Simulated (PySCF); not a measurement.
## Saddle-point search, with input and output: C$_{2}$H$_{8}$GaN

C$_{2}$H$_{8}$GaN (GaH2(NMe2)), SMILES [H][Ga]([H])[N](C)C, computed with PBE0-D3(BJ)/def2-SVP saddle search from the GFN2-xTB point and Hessian, gas phase (PySCF 2.14.0).

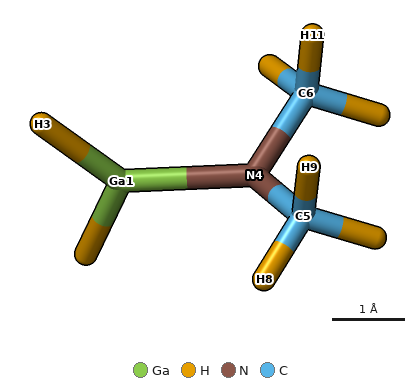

Figure 1. The input geometry (stick view, seen at a tilt; atoms are numbered from 1 in the order of the input). Sticks mark near contacts. Bond lengths as drawn: C–H 1.09 to 1.10 Å, C–N 1.46 Å, Ga–H 1.56 to 1.59 Å and Ga–N 1.87 Å.

**Results in brief**

| quantity | value |
| --- | --- |
| outcome | converged |
| total energy | −2059.838907 hartree |
| hardware | 1 CPU thread, shared host |
| wall time | 28 s |
| peak memory | 0.56 GiB |

**Input file**
```
{"job": {"xc": "PBE0", "basis": "def2-SVP", "kind": "refine"}, "charge": 0, "multiplicity": 1}
Ga     1.032672     1.574653     0.058634
H      0.560993     2.885554    -0.648728
H      2.422372     1.635634     0.827511
N     -0.168670     0.150066    -0.147355
C     -0.997148    -0.293479     0.970636
C      0.148468    -0.970166    -1.029094
H     -1.920371    -0.743102     0.588950
H     -1.256043     0.573537     1.585536
H     -0.497450    -1.037091     1.605579
H      0.727652    -0.598565    -1.879584
H      0.726263    -1.758832    -0.529099
H     -0.778738    -1.418209    -1.402987
```

The first line tells a small driver script what to run in PySCF; the rest is the geometry in Å.

Launch command:
```bash
OMP_NUM_THREADS=1 python <driver script> task.json out
```

**Output**
```
step      E/eV     max force
  0    -56050.97531   1.3152
  1    -56051.03836   0.8405
  2    -56051.06688   0.3115
  3    -56051.07056   0.0850
  4    -56051.07141   0.0568
  5    -56051.06175   0.2290
  6    -56051.07056   0.0835
  7    -56051.07165   0.0139
```

**Trajectory as extended XYZ (Å, eV, eV/Å), 8 frames, from step=0 to step=7**
```
12
Properties=species:S:1:pos:R:3:forces:R:3 step=0 energy=-56050.97531
Ga    1.0327    1.5747    0.0586   -0.1110   0.0240  -0.0710
H     0.5610    2.8856   -0.6487   -0.0520   0.2040  -0.0950
H     2.4224    1.6356    0.8275   -0.1410  -0.2920   0.0160
N    -0.1687    0.1501   -0.1474   -0.1390  -0.8280   0.1990
C    -0.9971   -0.2935    0.9706    0.8110   0.6910  -0.7710
C     0.1485   -0.9702   -1.0291    0.0190   1.1570   0.6200
H    -1.9204   -0.7431    0.5890   -0.3580  -0.1020  -0.0270
H    -1.2560    0.5735    1.5855   -0.2500   0.0970   0.2980
H    -0.4975   -1.0371    1.6056    0.1050  -0.2920   0.3180
H     0.7277   -0.5986   -1.8796    0.1260  -0.1260  -0.3590
H     0.7263   -1.7588   -0.5291    0.2310  -0.3670   0.0970
H    -0.7787   -1.4182   -1.4030   -0.2420  -0.1680  -0.2260
12
Properties=species:S:1:pos:R:3:forces:R:3 step=1 energy=-56051.03836
Ga    1.0035    1.5876    0.0375    0.0110   0.0200  -0.0020
H     0.5826    2.9261   -0.6611   -0.0500   0.0800  -0.0570
H     2.3738    1.5487    0.8362   -0.0930  -0.1530   0.0020
N    -0.1722    0.1478   -0.1472   -0.1590  -0.5630   0.1000
C    -0.9880   -0.2855    0.9732    0.5060   0.4350  -0.5110
C     0.1563   -0.9598   -1.0272   -0.0170   0.7400   0.3960
H    -1.9155   -0.7524    0.6064   -0.2040  -0.0480   0.0040
H    -1.2662    0.5802    1.5884   -0.1570   0.0520   0.1810
H    -0.4845   -1.0210    1.6248    0.0680  -0.1690   0.1920
H     0.7240   -0.5925   -1.8921    0.0730  -0.0840  -0.2200
H     0.7523   -1.7491   -0.5364    0.1430  -0.2130   0.0580
H    -0.7661   -1.4300   -1.4024   -0.1200  -0.0970  -0.1420
12
Properties=species:S:1:pos:R:3:forces:R:3 step=2 energy=-56051.06688
Ga    0.9913    1.5857    0.0302    0.0150   0.0230   0.0170
H     0.5512    2.9551   -0.6024   -0.0200   0.0200   0.0120
H     2.3787    1.4600    0.7901   -0.0770  -0.0780  -0.0560
N    -0.1872    0.1478   -0.1608   -0.0370  -0.2160   0.0340
C    -0.9891   -0.2673    0.9648    0.1700   0.1640  -0.2030
C     0.1683   -0.9540   -1.0222    0.0050   0.2670   0.1510
H    -1.9205   -0.7542    0.6194   -0.0650  -0.0070   0.0160
H    -1.2864    0.6021    1.5730   -0.0650   0.0150   0.0650
H    -0.4801   -0.9880    1.6394    0.0200  -0.0480   0.0610
H     0.7310   -0.5965   -1.8995    0.0190  -0.0410  -0.0790
H     0.7835   -1.7345   -0.5273    0.0510  -0.0800   0.0270
H    -0.7406   -1.4564   -1.4047   -0.0150  -0.0180  -0.0460
12
Properties=species:S:1:pos:R:3:forces:R:3 step=3 energy=-56051.07056
Ga    0.9810    1.5794    0.0300    0.0200  -0.0160  -0.0160
H     0.6078    2.9406   -0.6568   -0.0060   0.0180   0.0020
H     2.3241    1.4004    0.8489   -0.0420  -0.0170  -0.0070
N    -0.2155    0.1565   -0.1719   -0.0130  -0.0230   0.0160
C    -0.9837   -0.2638    0.9693   -0.0060  -0.0110   0.0350
C     0.1643   -0.9339   -1.0297    0.0010  -0.0160  -0.0160
H    -1.9092   -0.7903    0.6525    0.0680   0.0480   0.0170
H    -1.3094    0.6044    1.5706   -0.0030  -0.0380  -0.0130
H    -0.4434   -0.9561    1.6573   -0.0290   0.0210  -0.0320
H     0.6975   -0.5667   -1.9252   -0.0120  -0.0280   0.0150
H     0.8188   -1.6966   -0.5453   -0.0340   0.0330  -0.0150
H    -0.7325   -1.4739   -1.3997    0.0570   0.0280   0.0140
12
Properties=species:S:1:pos:R:3:forces:R:3 step=4 energy=-56051.07141
Ga    0.9741    1.5805    0.0204   -0.0030   0.0180   0.0360
H     0.6019    2.9549   -0.6421    0.0050  -0.0070  -0.0090
H     2.3002    1.3813    0.8572    0.0110   0.0030  -0.0100
N    -0.2194    0.1582   -0.1829   -0.0290  -0.0320  -0.0060
C    -0.9770   -0.2586    0.9678    0.0240   0.0070  -0.0510
C     0.1646   -0.9381   -1.0322   -0.0160   0.0310   0.0190
H    -1.9052   -0.7798    0.6602   -0.0060  -0.0040   0.0010
H    -1.2954    0.6083    1.5716   -0.0080   0.0190   0.0130
H    -0.4330   -0.9516    1.6485    0.0100  -0.0140   0.0080
H     0.7023   -0.5804   -1.9272    0.0110   0.0040  -0.0080
H     0.8144   -1.6947   -0.5373    0.0080  -0.0150   0.0050
H    -0.7275   -1.4799   -1.4041   -0.0070  -0.0090   0.0020
12
Properties=species:S:1:pos:R:3:forces:R:3 step=5 energy=-56051.06175
Ga    0.9463    1.5852    0.0459    0.0340  -0.0990  -0.1420
H     0.6209    2.9806   -0.6053    0.0000  -0.0570   0.0480
H     2.2450    1.3358    0.9252   -0.1050   0.0220  -0.0280
N    -0.2615    0.1725   -0.2491    0.0810   0.0470   0.2090
C    -0.9562   -0.2389    0.9470   -0.1000  -0.1090  -0.0010
C     0.1510   -0.9500   -1.0499    0.0330  -0.0740  -0.0710
H    -1.8931   -0.7863    0.6977    0.1430   0.0780   0.0300
H    -1.2633    0.6357    1.5499   -0.0130  -0.0250  -0.0140
H    -0.3631   -0.9091    1.6178   -0.0650   0.0660  -0.0850
H     0.6812   -0.6192   -1.9611   -0.0200  -0.0040   0.0450
H     0.8202   -1.6709   -0.5188   -0.0610   0.0740  -0.0560
H    -0.7274   -1.5354   -1.3991    0.0740   0.0790   0.0650
12
Properties=species:S:1:pos:R:3:forces:R:3 step=6 energy=-56051.07056
Ga    0.9733    1.5883    0.0261    0.0210  -0.0430  -0.0610
H     0.6067    2.9459   -0.6796   -0.0020  -0.0280   0.0360
H     2.3193    1.4047    0.8411   -0.0580   0.0050  -0.0010
N    -0.2189    0.1581   -0.1691    0.0320   0.0520   0.0570
C    -0.9817   -0.2684    0.9734   -0.0380  -0.0280  -0.0230
C     0.1651   -0.9309   -1.0260   -0.0280  -0.0250  -0.0160
H    -1.9161   -0.7761    0.6564    0.0320   0.0130   0.0120
H    -1.2935    0.5901    1.5928    0.0030   0.0180  -0.0030
H    -0.4469   -0.9794    1.6441    0.0100   0.0050  -0.0120
H     0.7227   -0.5709   -1.9079    0.0080   0.0140  -0.0110
H     0.7975   -1.7029   -0.5311    0.0000   0.0060   0.0060
H    -0.7276   -1.4585   -1.4202    0.0200   0.0110   0.0150
12
Properties=species:S:1:pos:R:3:forces:R:3 step=7 energy=-56051.07165
Ga    0.9720    1.5810    0.0254    0.0030  -0.0040  -0.0130
H     0.6092    2.9520   -0.6491    0.0000  -0.0030   0.0030
H     2.2994    1.3781    0.8592   -0.0010   0.0020   0.0040
N    -0.2251    0.1606   -0.1851    0.0020   0.0060   0.0010
C    -0.9775   -0.2591    0.9667   -0.0050   0.0030  -0.0010
C     0.1637   -0.9353   -1.0318   -0.0050  -0.0030  -0.0020
H    -1.9059   -0.7820    0.6621   -0.0030  -0.0050   0.0000
H    -1.2967    0.6066    1.5731    0.0010   0.0010   0.0010
H    -0.4297   -0.9523    1.6450    0.0030  -0.0050   0.0030
H     0.6994   -0.5775   -1.9284    0.0010   0.0010   0.0000
H     0.8178   -1.6888   -0.5360   -0.0040   0.0030   0.0000
H    -0.7265   -1.4834   -1.4010    0.0080   0.0040   0.0040
```

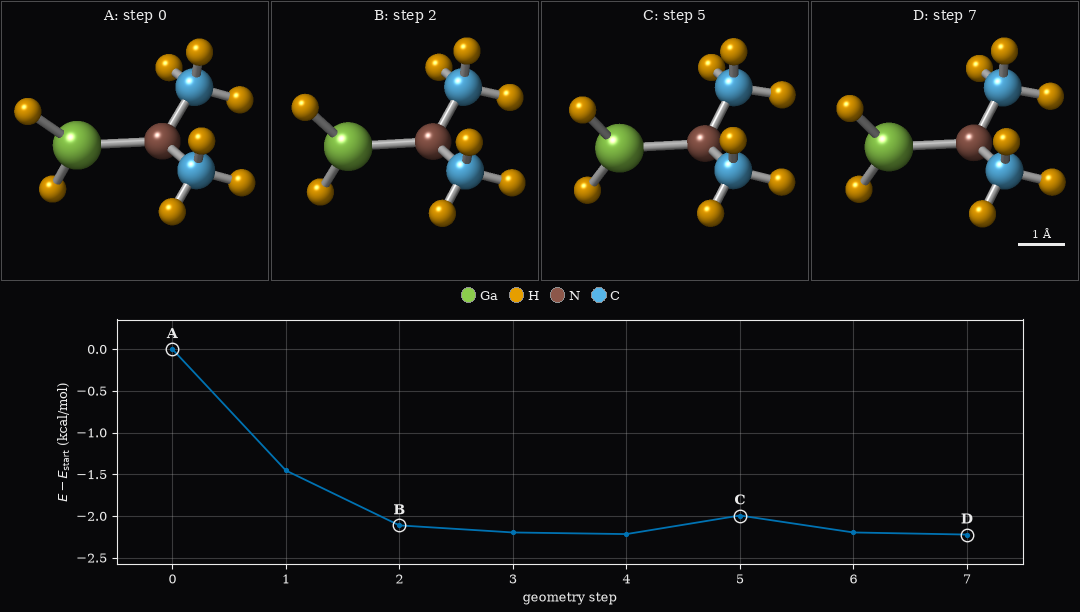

Figure 2. Frames of the saddle-point search (ball-and-stick view, seen at a tilt) above the curves, on which the letters mark them (steps are counted from 0).

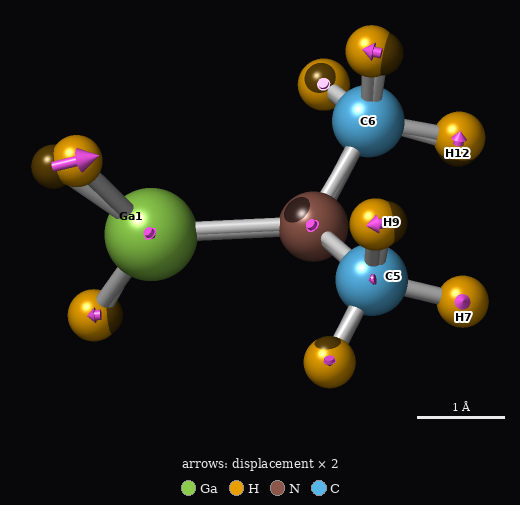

Figure 3. Start (faint) and end (solid) with the displacements as pink arrows, magnified 2 times (ball-and-stick view, seen at a tilt). The two geometries are laid on each other by the best rigid fit. The energy falls by 2.22 kcal/mol in 7 geometry steps. The largest force component goes from 1.2 to 0.013 eV/Å. The atom that moves furthest after the best rigid fit is H3 (0.29 Å). Largest moves by element: H 0.29 Å, Ga 0.07 Å, N 0.07 Å, C 0.04 Å. Among the contacts that change: N4–C5 1.460 → 1.438 Å, C5–H7 1.096 → 1.108 Å, C5–H8 1.094 → 1.104 Å, Ga1–H3 1.589 → 1.581 Å. Among the angles that change: H3–Ga1–N4 130.0° → 120.0°, H2–Ga1–H3 116.8° → 122.2°, H2–Ga1–N4 113.2° → 117.8°. (Atoms are counted from 1 in the order of the input.)

Hardware used: one thread of AMD EPYC 9R45. The machine was shared with other jobs.
